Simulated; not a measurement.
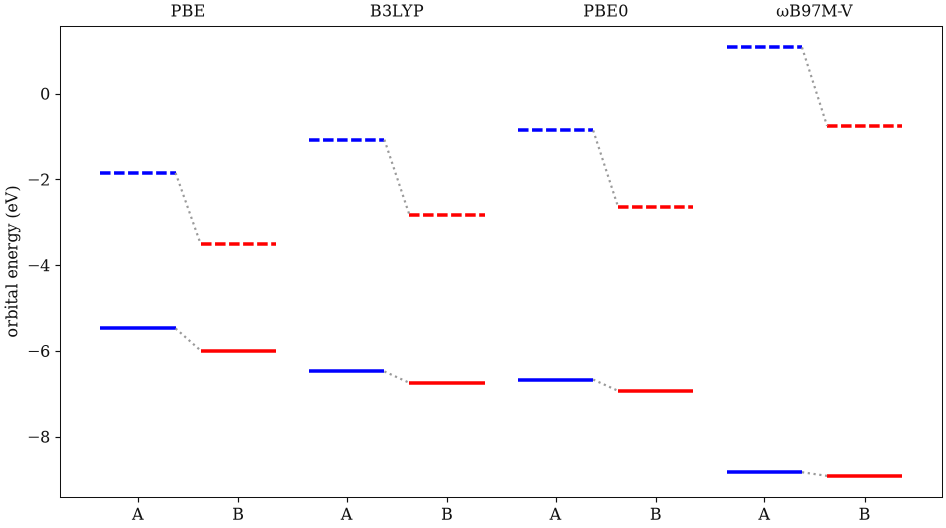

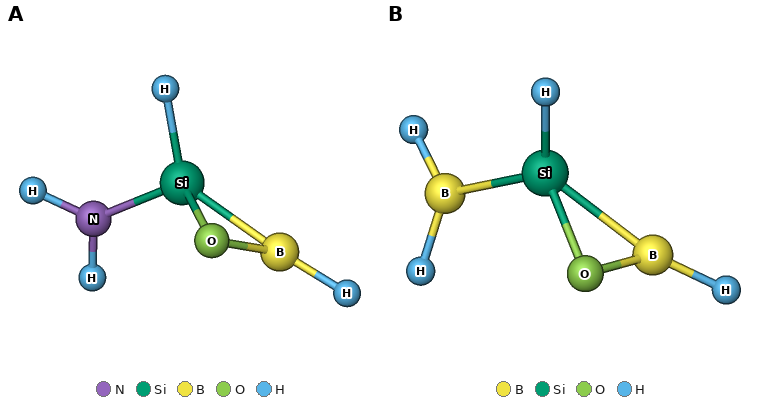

One change: A, BSiNH₄O (SMILES N[Si@@H]1BO1), becomes B, B₂SiH₄O (SMILES B[Si@@H]1BO1). NH₂ on Si is replaced by BH₂. HOMO (solid) and LUMO (dashed) computed in def2-TZVPP at PBE0-D4/def2-TZVP geometries, both minima by their frequencies, gas phase. Empty levels above zero depend strongly on the basis.

What does the change do to HOMO and LUMO?

PBE: the HOMO falls by 0.51 eV, the LUMO falls by 1.66 eV, and the separation goes from 3.63 to 2.49 eV. B3LYP: the HOMO falls by 0.27 eV, the LUMO falls by 1.75 eV, and the separation goes from 5.41 to 3.92 eV. PBE0: the HOMO falls by 0.26 eV, the LUMO falls by 1.80 eV, and the separation goes from 5.81 to 4.28 eV. ωB97M-V: the HOMO falls by 0.08 eV, the LUMO falls by 1.83 eV, and the separation goes from 9.91 to 8.16 eV.

Do the functionals agree on the effect?

They agree on the direction for both levels; the HOMO shift lies between −0.51 and −0.08 eV and the LUMO shift between −1.83 and −1.66 eV, while the separations themselves differ by up to 6.3 eV between functionals.
